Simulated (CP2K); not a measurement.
# NEXAFS of ammonia borane from linear-response TDDFT

Where do the core excitations of ammonia borane lie (N K and B K edges), and which settings decide that?

Program: CP2K 2026.2. Level of theory: linear-response TDDFT with core-valence separation, all-electron GAPW. Results are calculated unless marked as measured.

## (1) Set-up

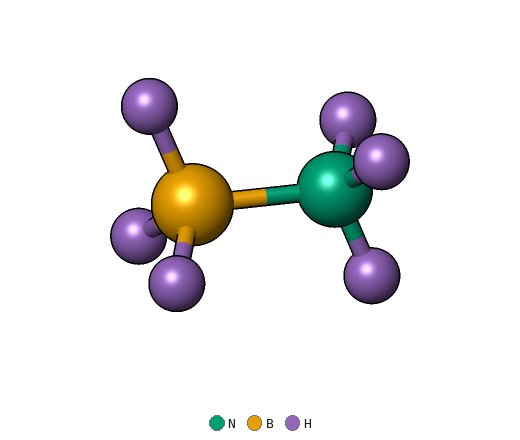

The cell as given, tilted (nitrogen teal, boron orange, hydrogen purple).

Bond lengths: N1–B2 1.533 Å, N1–H3 1.045 Å, N1–H4 1.045 Å, N1–H5 1.045 Å, B2–H6 1.192 Å, B2–H7 1.192 Å, B2–H8 1.192 Å. Angles: N1–B2–H6 109.8°, N1–B2–H7 109.8°, N1–B2–H8 109.8°, H6–B2–H7 109.2°, H6–B2–H8 109.2°, H7–B2–H8 109.2°, B2–N1–H3 109.5°, B2–N1–H4 109.5°, B2–N1–H5 109.5°, H3–N1–H4 109.5°, H3–N1–H5 109.5°, H4–N1–H5 109.5°.

## (2) Geometry

The start structure is a rough guess, built from the bonding pattern.

File run.inp:

```
&GLOBAL
  PROJECT mol
  RUN_TYPE GEO_OPT
  PRINT_LEVEL LOW
  PREFERRED_DIAG_LIBRARY SCALAPACK
&END GLOBAL
&MOTION
  &GEO_OPT
    OPTIMIZER BFGS
    MAX_ITER 60
    MAX_FORCE 6.0E-4
    MAX_DR 6.0E-3
    RMS_DR 3.0E-3
  &END GEO_OPT
&END MOTION
&FORCE_EVAL
  &DFT
    BASIS_SET_FILE_NAME BASIS_MOLOPT_UZH
    POTENTIAL_FILE_NAME POTENTIAL_UZH
    CHARGE 0
    &MGRID
      CUTOFF 320
      REL_CUTOFF 40
    &END MGRID
    &SCF
      EPS_SCF 1.0E-6
      MAX_SCF 60
    &END SCF
    &XC
      &XC_FUNCTIONAL PBE
      &END XC_FUNCTIONAL
    &END XC
  &END DFT
  &SUBSYS
    &CELL
      ABC 10 10 10
      PERIODIC XYZ
    &END CELL
    &TOPOLOGY
      &CENTER_COORDINATES
      &END CENTER_COORDINATES
    &END TOPOLOGY
    &COORD
      N    -0.779700   -0.108400    0.015100
      B     0.738600    0.102700   -0.014300
      H    -1.208200    0.542400    0.711200
      H    -0.988600   -1.095700    0.286300
      H    -1.176200    0.084100   -0.932300
      H     0.983500    1.228000   -0.323300
      H     1.233600   -0.637500   -0.807200
      H     1.197100   -0.115600    1.064500
    &END COORD
    &KIND N
      BASIS_SET TZV2P-MOLOPT-PBE-GTH-q5
      POTENTIAL GTH-PBE-q5
    &END KIND
    &KIND B
      BASIS_SET TZV2P-MOLOPT-PBE-GTH-q3
      POTENTIAL GTH-PBE-q3
    &END KIND
    &KIND H
      BASIS_SET TZV2P-MOLOPT-PBE-GTH-q1
      POTENTIAL GTH-PBE-q1
    &END KIND
  &END SUBSYS
&END FORCE_EVAL
```

The run is started by

```
$ OMP_NUM_THREADS=2 cp2k.psmp -i run.inp -o run.out
```

Numbers of over 12 decimals in the logs are rounded to 6 here.

Output:

```text
 [... set-up and first SCF ...]
    14 DIIS/Diag.  0.58E-06    0.4     0.00000033       -16.3359780372 -7.21E-12
  *** SCF run converged in    14 steps ***
  Electronic density on regular grids:        -14.0000000002       -0.0000000002
  Core density on regular grids:               13.9999999988       -0.0000000012
  Total charge density on r-space grids:       -0.0000000015
  Total charge density g-space grids:          -0.0000000015
  Overlap energy of the core charge distribution:               5.15797e-06
[...]
Total charge density on r-space grids:       -0.0000000007
  Total charge density g-space grids:          -0.0000000007
  Overlap energy of the core charge distribution:               3.32734e-06
  Self energy of the core charge distribution:                -39.339733
  Core Hamiltonian energy:                                     12.406791
  Hartree energy:                                              16.346421
  Exchange-correlation energy:                                 -5.756600
  Total energy:                                               -16.343118
 ENERGY| Total FORCE_EVAL ( QS ) energy [hartree]            -16.343118
```

The job ended after 57 s (2 threads of Arm Neoverse V1, shared host; peak memory 0.59 GiB).

The optimisation converged. Bond lengths (Å): N1–B2 1.649, N–H 1.023, B–H 1.214.

## (3) N K edge, PBEh(45%), aug-cc-pVTZ

One atom of each bonding pattern is excited: N1 (bonded to B and 3 H).

File run.inp:

```
&GLOBAL
  PROJECT mol
  RUN_TYPE ENERGY
  PRINT_LEVEL LOW
  PREFERRED_DIAG_LIBRARY SCALAPACK
&END GLOBAL
&FORCE_EVAL
  &DFT
    BASIS_SET_FILE_NAME EMSL_BASIS_SETS
    POTENTIAL_FILE_NAME POTENTIAL
    AUTO_BASIS RI_XAS MEDIUM
    CHARGE 0
    &MGRID
      CUTOFF 300
      REL_CUTOFF 50
      NGRIDS 5
    &END MGRID
    &QS
      METHOD GAPW
    &END QS
    &POISSON
      PERIODIC NONE
      PSOLVER WAVELET
    &END POISSON
    &SCF
      SCF_GUESS ATOMIC
      EPS_SCF 1.0E-07
      MAX_SCF 60
    &END SCF
    &XC
      &XC_FUNCTIONAL
        &HYB_GGA_XC_PBEH
          _BETA 0.45
        &END HYB_GGA_XC_PBEH
      &END XC_FUNCTIONAL
      &HF
        FRACTION 0.45
        &MEMORY
          MAX_MEMORY 3000
        &END MEMORY
      &END HF
    &END XC
    &XAS_TDP
      &DONOR_STATES
        DEFINE_EXCITED BY_INDEX
        ATOM_LIST 1
        STATE_TYPES 1s
        N_SEARCH 2
        LOCALIZE
      &END DONOR_STATES
      TAMM_DANCOFF T
      N_EXCITED 30
      GRID N 150 200
      &KERNEL
        RI_REGION 3
        &XC_FUNCTIONAL
          &HYB_GGA_XC_PBEH
            _BETA 0.45
          &END HYB_GGA_XC_PBEH
        &END XC_FUNCTIONAL
        &EXACT_EXCHANGE
          FRACTION 0.45
        &END EXACT_EXCHANGE
      &END KERNEL
    &END XAS_TDP
    &LOCALIZE
    &END LOCALIZE
  &END DFT
  &SUBSYS
    &CELL
      ABC 11 11 11
      PERIODIC NONE
    &END CELL
    &TOPOLOGY
      &CENTER_COORDINATES
      &END CENTER_COORDINATES
    &END TOPOLOGY
    &COORD
      N    -0.796045   -0.112936    0.003409
      B     0.836180    0.119177   -0.006187
      H    -1.255024    0.508169    0.675020
      H    -1.032623   -1.074022    0.263608
      H    -1.209745    0.068050   -0.914772
      H     0.993175    1.281224   -0.321649
      H     1.266643   -0.665344   -0.826862
      H     1.197438   -0.124317    1.127432
    &END COORD
    &KIND N
      BASIS_SET aug-cc-pVTZ
      POTENTIAL ALL
    &END KIND
    &KIND B
      BASIS_SET aug-cc-pVTZ
      POTENTIAL ALL
    &END KIND
    &KIND H
      BASIS_SET aug-cc-pVTZ
      POTENTIAL ALL
    &END KIND
  &END SUBSYS
&END FORCE_EVAL
```

Output:

```text
[banner, memory and clock lines left out]
 [... set-up lines ...]
 [... banner ...]
 TOTAL NUMBERS AND MAXIMUM NUMBERS
  Total number of            - Atomic kinds:                                   3
                             - Atoms:                                          8
                             - Shell sets:                                    80
                             - Shells:                                        82
                             - Primitive Cartesian functions:                110
                             - Cartesian basis functions:                    260
                             - Spherical basis functions:                    230
  Maximum angular momentum of the orbital basis functions:                     3
 SCF PARAMETERS         Density guess:                                    ATOMIC
                        max_scf:                                              60
                        max_scf_history:                                       0
                        max_diis:                                              4
                        eps_scf:                                        1.00E-07
                        eps_scf_history:                                0.00E+00
                        eps_diis:                                       1.00E-01
                        eps_eigval:                                     1.00E-05
                        level_shift [a.u.]:                             0.000000
                        Mixing method:                           DIRECT_P_MIXING
                        No outer SCF
 Extrapolation method: initial_guess
 Number of electrons:                                                         18
 Number of occupied orbitals:                                                  9
 Number of molecular orbitals:                                                 9
 Number of orbital functions:                                                230
 Number of independent orbital functions:                                    230
 SCF WAVEFUNCTION OPTIMIZATION
  Step     Update method      Time    Convergence         Total energy    Change
 POWELL| Error in trust region
 POWELL| Error in trust region
     1 P_Mix/Diag. 0.40E+00   18.8     0.50269382       -83.3969046652 -8.34E+01
     2 P_Mix/Diag. 0.40E+00    3.0     0.30557751       -83.2199595722  1.77E-01
     3 P_Mix/Diag. 0.40E+00    3.0     0.18517624       -83.1607378933  5.92E-02
     4 P_Mix/Diag. 0.40E+00    3.0     0.11344107       -83.1450114196  1.57E-02
     5 P_Mix/Diag. 0.40E+00    3.0     0.07036734       -83.1432468646  1.76E-03
     6 DIIS/Diag.  0.37E-02    3.0     0.04856924       -83.1451041713 -1.86E-03
     7 DIIS/Diag.  0.69E-03    3.0     0.00136116       -83.1523387202 -7.23E-03
     8 DIIS/Diag.  0.24E-03    3.0     0.00045605       -83.1523396576 -9.37E-07
     9 DIIS/Diag.  0.22E-03    3.0     0.00053520       -83.1523396662 -8.60E-09
    10 DIIS/Diag.  0.74E-04    3.0     0.00013300       -83.1523397440 -7.79E-08
    11 DIIS/Diag.  0.14E-04    3.0     0.00000545       -83.1523397581 -1.41E-08
    12 DIIS/Diag.  0.29E-05    3.0     0.00000147       -83.1523397582 -1.42E-10
    13 DIIS/Diag.  0.14E-05    3.0     0.00000037       -83.1523397582 -2.29E-12
    14 DIIS/Diag.  0.39E-06    3.0     0.00000020       -83.1523397582 -3.41E-13
    15 DIIS/Diag.  0.34E-07    3.0     0.00000003       -83.1523397582 -2.13E-13
  *** SCF run converged in    15 steps ***
  Electronic density on regular grids:        -14.1961223615        3.8038776385
  Core density on regular grids:               18.0000000000       -0.0000000000
  Hard and soft densities (Lebedev):         -120.7953544448     -116.9914780314
  Total Rho_soft + Rho1_hard - Rho1_soft      -17.9999987750
  Total charge density (r-space):               0.0000012250
  Total Rho_soft + Rho0_soft (g-space):         0.0000011703
  Overlap energy of the core charge distribution:               1.06724e-05
  Self energy of the core charge distribution:                -72.514758
  Core Hamiltonian energy:                                    -10.752737
  Hartree energy:                                              27.018287
  Exchange-correlation energy:                                 -3.434352
  Hartree-Fock Exchange energy:                                -5.671470
  GAPW| Exc from hard and soft atomic rho1:                    -4.002870
  GAPW| local Eh = 1 center integrals:                        -13.794451
  Total energy:                                               -83.152340
  !===========================================================================!
  !                              XAS TDP                                      !
  !    Starting TDDFPT driven X-rays absorption spectroscopy calculations     !
  !===========================================================================!
  # Create and initialize the XAS_TDP environment
 LOCALIZE| The spread relative to a set of orbitals is computed
 LOCALIZE| Orbitals to be localized: Those with index between          1 and        2
 LOCALIZE| Spread defined by the Berry phase operator
 LOCALIZE| Optimal unitary transformation generated by Jacobi algorithm
  XAS_TDP| Reference calculation: Restricted Closed-Shell Kohn-Sham
  XAS_TDP| Tamm-Dancoff Approximation (TDA): On
  XAS_TDP| Transition Dipole Representation: VELOCITY
  XAS_TDP| EPS_PGF_XAS: 1.0E-05 (= EPS_PGF_ORB)
  XAS_TDP| EPS_FILTER: 1.0E-10
  XAS_TDP| Radial Grid(s) Info: Kind,  na,  nr
                                   N, 150, 200
  XAS_TDP| RI Region's Radius:  3.00 Ang
  XAS_TDP| XC Kernel Functional(s) used for the kernel:
 [... set-up lines ...]
  XAS_TDP| Exact Exchange Kernel: Yes
  EXACT_EXCHANGE| Scale: 0.450
  EXACT_EXCHANGE| Potential : Coulomb
  EXACT_EXCHANGE| EPS_SCREENING: 1.0E-08
  XAS_TDP| Overlap matrix occupation:  1.00
  # Localizing core orbitals for better identification
    Spread Functional     sum_in -w_i ln(|z_in|^2)    sum_in w_i(1-|z_in|^2)
                          sum_in w_i(1-|z_in|^2)/n
    Initial Spread (Berry) :                 0.2171101713        0.2167088315
                                             0.1083544157
    Localization by iterative Jacobi rotation
    Localization  for spin   1 converged in      1 iterations
    Spread Functional     sum_in -w_i ln(|z_in|^2)    sum_in w_i(1-|z_in|^2)
                          sum_in w_i(1-|z_in|^2)/n
    Total Spread (Berry) :                   0.2171101632        0.2167088235
                                             0.1083544117
  # Diagonalize localized MOs wrt the KS matrix in the subspace of each excited
    atom for better donor state identification.
  # Assign the relevant subset of the    2  lowest energy MOs to excited atoms
                    Associated    Associated        Distance to   MO spread (Ang^2)
  Spin  MO index    atom index     atom kind    MO center (Ang)   -w_i ln(|z_ij|^2)
     1         1             1             N          1.039E-04           1.988E-02
  # Integrating the xc kernel on the atomic grids ...
      Excited atom, natoms in RI_REGION:
                 1                    8
  # Computing the RI 3-center Coulomb integrals ...
  # Computing the RI 3-center Exchange integrals for batch    1(/   1) of 1 atoms of kind: N
  # Start of calculations for donor state of type 1s for atom   1 of kind N
    The following localized MO(s) have been associated with the donor state(s)
    based on the overlap with the components of a minimal STO basis:
                                             Spin   MO index     overlap(sum)
                                                1          1          0.99573
    The next best overlap for spin 1 is 0.00000 for MO with index    1
    Mulliken population analysis retricted to the associated MO(s) yields:
                                                  Spin  MO index     charge
                                                     1         1      0.996
    Calculations done:
    First singlet XAS excitation energy (eV):                398.580381
  !===========================================================================!
  !     End of TDDFPT driven X-rays absorption spectroscopy calculations      !
  !===========================================================================!
 ENERGY| Total FORCE_EVAL ( QS ) energy [hartree]            -83.152340
```

Wall time 69 s (2 threads); peak memory 2.8 GiB.

230 basis functions. The leading line of an atom is its first one with 35 % of the strongest within 2.5 eV of its lowest line over the strength cut. The first lines with a strength over 0.0015, states within 0.01 eV together:

```
                    atom  energy (eV)  states  strength, one atom
N1 (bonded to B and 3 H)       398.58       1              0.0088
                               399.74       2              0.0697
                               401.99       2              0.0090
                               402.40       2              0.0017
                               402.45       1              0.0075
                               402.76       2              0.0069
                               403.28       1              0.0142
```

On this uncorrected scale the thresholds (GW2X ionisation energy less its shift, from the run below) lie at N1 402.3 eV; lines above them are discretised continuum.

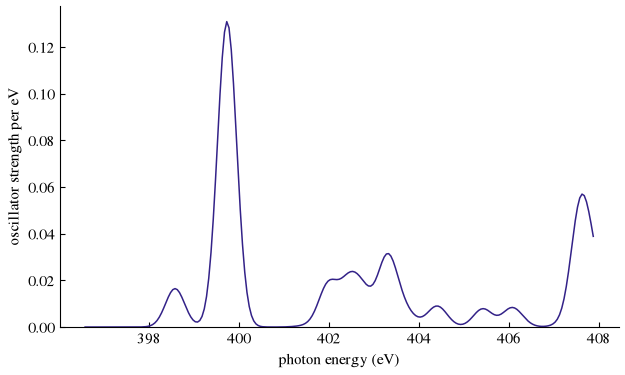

The N K spectrum of all atoms, Gaussian full width 0.5 eV.

## (4) GW2X correction, N K edge

Changed: GW2X switched on. The orbitals of the earlier run with this functional and basis are copied in, so most of the SCF is skipped.

run.inp: that of step 3 with these lines changed.

```diff
@@ -25,3 +25,3 @@
     &SCF
-      SCF_GUESS ATOMIC
+      SCF_GUESS RESTART
       EPS_SCF 1.0E-07
@@ -64,2 +64,4 @@
       &END KERNEL
+      &GW2X
+      &END GW2X
     &END XAS_TDP
```

Output:

```text
 [... SCF ...]
 Total energy:                                               -83.152340
 [...]
  # Start of calculations for donor state of type 1s for atom   1 of kind N
    The following localized MO(s) have been associated with the donor state(s)
    based on the overlap with the components of a minimal STO basis:
                                             Spin   MO index     overlap(sum)
                                                1          1          0.99573
    The next best overlap for spin 1 is 0.00000 for MO with index    1
    Mulliken population analysis retricted to the associated MO(s) yields:
                                                  Spin  MO index     charge
                                                     1         1      0.996
    - GW2X correction for donor MO with spin  1 and MO index    1:
                             iteration                convergence (eV)
                                     1                       15.452510
                                     2                        2.601664
                                     3                        0.030900
                                     4                        0.000004
      Final GW2X shift for this donor MO (eV):   4.669472
    Calculations done:
    First singlet XAS excitation energy (eV):                403.249853
    Ionization potentials for XPS (GW2X):                    406.975473
  !===========================================================================!
  !     End of TDDFPT driven X-rays absorption spectroscopy calculations      !
  !===========================================================================!
 ENERGY| Total FORCE_EVAL ( QS ) energy [hartree]            -82.646914
```

The job ended after 30 s (2 threads; peak memory 3 GiB).

The closing ENERGY line (-82.647 Ha) differs from the SCF total energy (-83.152 Ha); it is printed after the GW2X step and isn't used here.

Against PBEh(45%) in aug-cc-pVTZ, the leading line moves by +4.67 eV, to 404.41 eV.

```
atom  GW2X shift (eV)  core ionisation energy (eV)  leading line (eV)  term value (eV)
  N1             4.67                       406.98             404.41             2.57
```

## (5) B K edge, PBEh(45%), aug-cc-pVTZ

One atom of each bonding pattern is excited: B2 (bonded to N and 3 H).

run.inp: that of step 4 with these lines changed.

```diff
@@ -45,3 +45,3 @@
         DEFINE_EXCITED BY_INDEX
-        ATOM_LIST 1
+        ATOM_LIST 2
         STATE_TYPES 1s
@@ -52,3 +52,3 @@
       N_EXCITED 30
-      GRID N 150 200
+      GRID B 150 200
       &KERNEL
@@ -64,4 +64,2 @@
       &END KERNEL
-      &GW2X
-      &END GW2X
     &END XAS_TDP
```

Output:

```text
 [... SCF ...]
 Total energy:                                               -83.152340
 [...]
  # Start of calculations for donor state of type 1s for atom   2 of kind B
    The following localized MO(s) have been associated with the donor state(s)
    based on the overlap with the components of a minimal STO basis:
                                             Spin   MO index     overlap(sum)
                                                1          2          0.98351
    The next best overlap for spin 1 is 0.00000 for MO with index    1
    Mulliken population analysis retricted to the associated MO(s) yields:
                                                  Spin  MO index     charge
                                                     1         2      0.982
    Calculations done:
    First singlet XAS excitation energy (eV):                185.969292
  !===========================================================================!
  !     End of TDDFPT driven X-rays absorption spectroscopy calculations      !
  !===========================================================================!
 ENERGY| Total FORCE_EVAL ( QS ) energy [hartree]            -83.152340
```

Run time: 28 s. Hardware: 2 threads; peak memory 2.7 GiB.

230 basis functions. The leading line of an atom is its first one with 35 % of the strongest within 2.5 eV of its lowest line over the strength cut. The first lines with a strength over 0.0015, states within 0.01 eV together:

```
                    atom  energy (eV)  states  strength, one atom
B2 (bonded to N and 3 H)       185.97       1              0.0100
                               187.48       2              0.0069
                               188.15       1              0.0061
                               188.43       2              0.0220
                               188.83       1              0.0207
                               189.35       1              0.0086
                               189.63       2              0.0021
```

On this uncorrected scale the thresholds (GW2X ionisation energy less its shift, from the run below) lie at B2 188.5 eV; lines above them are discretised continuum.

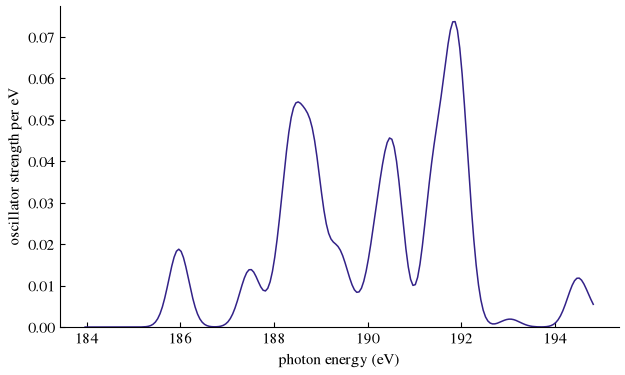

The B K spectrum of all atoms, Gaussian full width 0.5 eV.

[end of part 1 of 2]

[Banner, clock and machine lines of the logs are left out without a mark of their own.]

[Logs are printed without paths, hosts, clocks, repeated set-up lines and the standing remarks that a program may print on its own settings, such as how far it seeks lower states.]

[Hosts, paths, dates, database ids (printed as entryN), source tags and the programs' standing remarks are cut or masked in the printed files.]
